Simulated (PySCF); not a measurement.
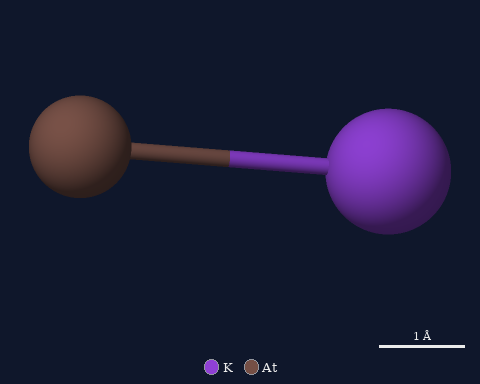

A diatomic species, drawn at its r2SCAN/def2-SVP (UKS) bond length. State: charge +1, doublet. Singly occupied orbitals: π↑. Program: PySCF 2.14.0; K def2-SVP, At def2-SVP with ECP60; scalar-relativistic core potentials.

Give the equilibrium distance, the harmonic wavenumber and the dissociation energy to ground-configuration atoms with CAM-B3LYP/def2-SVP (UKS); HF/def2-SVP (UHF); PBE/def2-SVP (UKS); PBE0/def2-SVP (UKS); SCS-MP2/def2-SVP (UHF); r2SCAN/def2-SVP (UKS).

The species is KAt⁺.

| level | r_e (Å) | ω_e (cm⁻¹) | D_e (eV) |
| --- | --- | --- | --- |
| CAM-B3LYP/def2-SVP (UKS) | 3.691 | 75 | 0.31 |
| HF/def2-SVP (UHF) | 3.858 | 64 | 0.24 |
| PBE/def2-SVP (UKS) | 3.708 | 75 | 0.33 |
| PBE0/def2-SVP (UKS) | 3.706 | 73 | 0.30 |
| SCS-MP2/def2-SVP (UHF) | 3.798 | 71 | 0.28 |
| r2SCAN/def2-SVP (UKS) | 3.737 | 71 | 0.28 |
